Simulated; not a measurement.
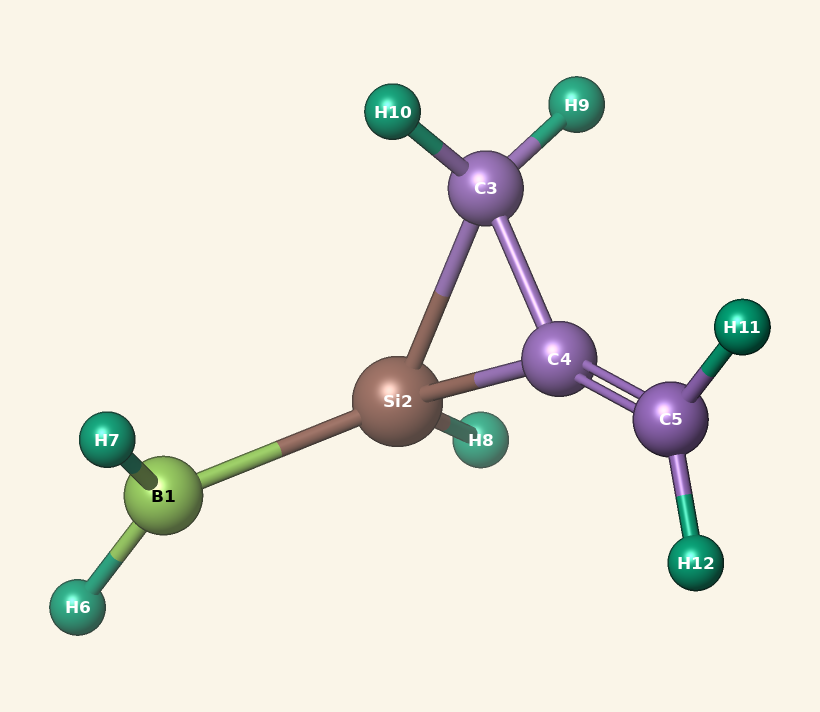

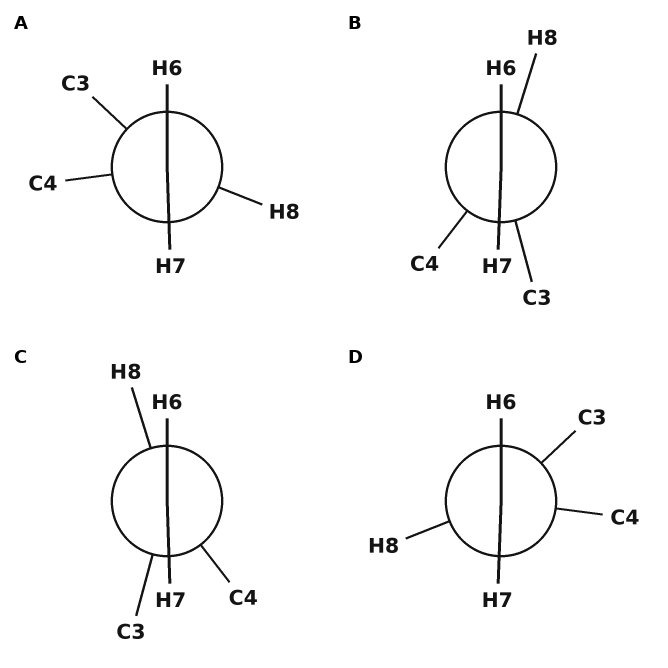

Distant atoms are faded towards the background colour. Bonds that would overlap in a projection are set slightly apart. The computed structure is the end point of a PBE0-D4/def2-TZVP optimisation. No frequency run is at hand to confirm it as a minimum.

Question: Which Newman projection shows the view along B1–Si2, with B1 in front?

Answer: B. The torsion angle H6–B1–Si2–C3 is 167°, antiperiplanar (anti).

Timing: the PBE0-D4/def2-TZVP relaxation behind this (12 atoms in its input) needed 25 s of wall time on 4 threads of Arm Neoverse V2. The host was shared, and the program was a development build.
